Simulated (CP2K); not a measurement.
**PM3 run of NBrO (SMILES O=NBr)**

Aim: the energy change on altering one bond length of NBrO at PM3, from 2 runs. 

Program for the calculation: CP2K 2026.2.

5 further runs of the same task are left out: 4 that didn't finish, 1 set aside as unsound or not needed.

### 1 The structure to begin with

NBrO: 3 atoms, total charge 0, spin state singlet. SMILES: `O=NBr`. Geometry: relaxed at PBE0-D4/def2-TZVP.

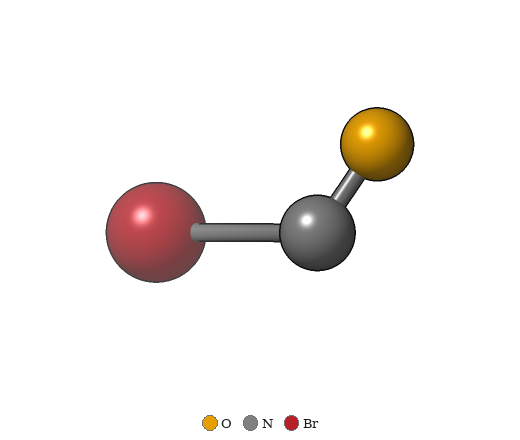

The structure, seen from a chosen angle (oxygen amber, nitrogen grey, bromine red).

### 2 A single-point energy at PM3

molecule.inp

```
&GLOBAL
  PROJECT_NAME molecule
  RUN_TYPE ENERGY
  PRINT_LEVEL MEDIUM
&END GLOBAL
&FORCE_EVAL
  METHOD QUICKSTEP
  &DFT
    ! Quickstep
    &QS
      METHOD PM3
      EPS_DEFAULT 1.0E-10
      &SE
        &COULOMB
          CUTOFF [angstrom] 50
          RC_RANGE [angstrom] 0
        &END COULOMB
        &EXCHANGE
          CUTOFF [angstrom] 50
          RC_RANGE [angstrom] 0
        &END EXCHANGE
      &END SE
    &END QS
    ! isolated system
    &POISSON
      PERIODIC NONE
      POISSON_SOLVER ANALYTIC
    &END POISSON
    ! SCF settings
    &SCF
      SCF_GUESS ATOMIC
      EPS_SCF 1.0E-06
      MAX_SCF 150
      ADDED_MOS 4
      &DIAGONALIZATION
        ALGORITHM STANDARD
      &END DIAGONALIZATION
      &MIXING
        METHOD DIRECT_P_MIXING
        ALPHA 0.4
      &END MIXING
    &END SCF
    ! extra output
    &PRINT
      &MOMENTS
        PERIODIC F
        REFERENCE COM
        MAX_MOMENT 1
      &END MOMENTS
      &MO ON
        ENERGIES T
        OCCUPATION_NUMBERS T
        NDIGITS 6
        &EACH
          QS_SCF 0
        &END EACH
        ADD_LAST NUMERIC
      &END MO
      &HIRSHFELD OFF
      &END HIRSHFELD
    &END PRINT
  &END DFT
  ! atoms, cell and kinds
  &SUBSYS
    ! vacuum box
    &CELL
      ABC 11.8 11.9 10.8
      PERIODIC NONE
    &END CELL
    &COORD
      UNIT bohr
      O      1.7797063    -1.2222749     0.8475989
      N     -0.0849243    -1.2027729    -0.1756122
      Br    -1.6947820     2.4250477    -0.6719677
    &END COORD
    &TOPOLOGY
      &CENTER_COORDINATES
      &END CENTER_COORDINATES
    &END TOPOLOGY
  &END SUBSYS
&END FORCE_EVAL
```

On the command line:

```sh
$ OMP_NUM_THREADS=1 cp2k.psmp -i molecule.inp > molecule.out 2>&1
```

Standard output:

```text
CP2K| version string:                                       CP2K version 2026.2
[...]
 GLOBAL| Method name                                                        CP2K
[...]
 GLOBAL| Run type                                                         ENERGY
[...]
 *** WARNING in qs_environment.F:2210 :: More added MOs requested than     ***
 *** available. The full set of unoccupied MOs will be used. Use           ***
 *** 'ADDED_MOS -1' to always use all available MOs and to get rid of this ***
[...]
                             - Atoms:                                          3
[...]
                             - Spherical basis functions:                     12
[...]
 Number of electrons:                                                         18
[...]
     1 P_Mix/Diag. 0.40E+00    0.0     0.80512146       -27.0871185693 -2.71E+01
[...]
    21 DIIS/Diag.  0.98E-07    0.0     0.00000028       -29.6693248634 -8.31E-13
  *** SCF run converged in    21 steps ***
  Core-core repulsion energy [eV]:                            720.41810275692922
  Core Hamiltonian energy [eV]:                             -1353.35649354436850
  Two-electron integral energy [eV]:                         -348.80999367155334
  Electronic energy [eV]:                                   -1527.76149038014501
  Total energy [eV]:                                         -807.34338762321602
  Atomic reference energy [eV]:                               808.13830092606941
  Heat of formation [kcal/mol]:                                18.33113769503662
[...]
 SE_DIPOLE| Moment [Debye]         -1.55624171       2.12163343      -0.62831711
 SE_DIPOLE| Derivative [a.u.]       0.00000000       0.00000000       0.00000000
 ENERGY| Total FORCE_EVAL ( QS ) energy [hartree]            -29.669324863413557
[...]
```

Run time: 0.2 s. Hardware: 1 thread of Arm Neoverse V2, shared host.

### 3 The distorted shape at the same level

run.inp

```
&GLOBAL
    PROJECT run
    RUN_TYPE ENERGY
    PRINT_LEVEL MEDIUM
&END GLOBAL
&FORCE_EVAL
    METHOD Quickstep
    &DFT
        CHARGE 0
        MULTIPLICITY 1
        # Quickstep
        &QS
            METHOD PM3
            EPS_DEFAULT 1.0E-10
            &SE
                &COULOMB
                    CUTOFF [angstrom] 50
                    RC_RANGE [angstrom] 0
                &END COULOMB
                &EXCHANGE
                    CUTOFF [angstrom] 50
                    RC_RANGE [angstrom] 0
                &END EXCHANGE
            &END SE
        &END QS
        # cluster boundary conditions
        &POISSON
            PERIODIC NONE
            POISSON_SOLVER ANALYTIC
        &END POISSON
        &SCF
            SCF_GUESS ATOMIC
            EPS_SCF 1.0E-06
            MAX_SCF 150
            ADDED_MOS 4
            &DIAGONALIZATION
                ALGORITHM STANDARD
            &END DIAGONALIZATION
            &MIXING
                METHOD DIRECT_P_MIXING
                ALPHA 0.4
            &END MIXING
        &END SCF
        &PRINT
            &MOMENTS
                PERIODIC F
                REFERENCE COM
                MAX_MOMENT 1
            &END MOMENTS
            &MO ON
                ENERGIES T
                OCCUPATION_NUMBERS T
                NDIGITS 6
                &EACH
                    QS_SCF 0
                &END EACH
                ADD_LAST NUMERIC
            &END MO
            &HIRSHFELD OFF
            &END HIRSHFELD
        &END PRINT
    &END DFT
    &SUBSYS
        # vacuum box
        &CELL
            ABC [angstrom] 12.3 12.9 10.9
            PERIODIC NONE
        &END CELL
        &COORD
            UNIT bohr
            O      2.5846559    -3.0362305     1.0957823
            N      0.7200253    -3.0167285     0.0725712
            Br    -1.6947820     2.4250477    -0.6719677
        &END COORD
        &TOPOLOGY
            &CENTER_COORDINATES
            &END CENTER_COORDINATES
        &END TOPOLOGY
    &END SUBSYS
&END FORCE_EVAL
```

On the command line:

```sh
$ OMP_NUM_THREADS=1 cp2k.psmp run.inp > run.out
```

Standard output:

```text
CP2K| version string:                                       CP2K version 2026.2
[...]
 GLOBAL| Method name                                                        CP2K
[...]
 GLOBAL| Run type                                                         ENERGY
[...]
 *** WARNING in qs_environment.F:2210 :: More added MOs requested than     ***
 *** available. The full set of unoccupied MOs will be used. Use           ***
 *** 'ADDED_MOS -1' to always use all available MOs and to get rid of this ***
[...]
                             - Atoms:                                          3
[...]
                             - Spherical basis functions:                     12
[...]
 Number of electrons:                                                         18
[...]
     1 P_Mix/Diag. 0.40E+00    0.0     0.85219958       -27.1420355196 -2.71E+01
[...]
    26 DIIS/Diag.  0.14E-06    0.0     0.00000072       -29.5785752069 -1.58E-12
  *** SCF run converged in    26 steps ***
  Core-core repulsion energy [eV]:                            605.00166665516497
  Core Hamiltonian energy [eV]:                             -1353.26118134584726
  Two-electron integral energy [eV]:                         -113.22889838686579
  Electronic energy [eV]:                                   -1409.87563053928011
  Total energy [eV]:                                         -804.87396388411526
  Atomic reference energy [eV]:                               808.13830092606941
  Heat of formation [kcal/mol]:                                75.27740645963770
[...]
 SE_DIPOLE| Moment [Debye]         -4.23273142       6.95411898      -1.58205454
 SE_DIPOLE| Derivative [a.u.]       0.00000000       0.00000000       0.00000000
 ENERGY| Total FORCE_EVAL ( QS ) energy [hartree]            -29.578575206868408
[...]
```

Wall time 0.22 s (1 thread of Arm Neoverse V2, shared host).

### 4 Summary of results

Level: PM3.

```
                                                          quantity          value
                                         first shape: total energy   -29.66932 Eh
                                        first shape: dipole moment         2.71 D
                                          first shape: HOMO energy      -10.58 eV
                                          first shape: LUMO energy       -1.69 eV
                                        first shape: HOMO–LUMO gap        8.89 eV
                                    first shape: heat of formation  18.3 kcal/mol
                                     distorted shape: total energy   -29.57858 Eh
                                    distorted shape: dipole moment         8.29 D
                                      distorted shape: HOMO energy       -8.95 eV
                                      distorted shape: LUMO energy       -4.16 eV
                                    distorted shape: HOMO–LUMO gap        4.79 eV
                                distorted shape: heat of formation  75.3 kcal/mol
energy change with the N2–Br3 bond stretched from 2.117 to 3.175 Å       2.469 eV
```

In words: One bond (distorted shape) is far stretched, which a spin-restricted single reference describes badly. With the N2–Br3 bond stretched from 2.117 to 3.175 Å the energy rises by 2.47 eV (238 kJ/mol). The first shape isn't relaxed at this level, so the change isn't measured from a minimum. A restricted reference can't describe the breaking bond well at this length.
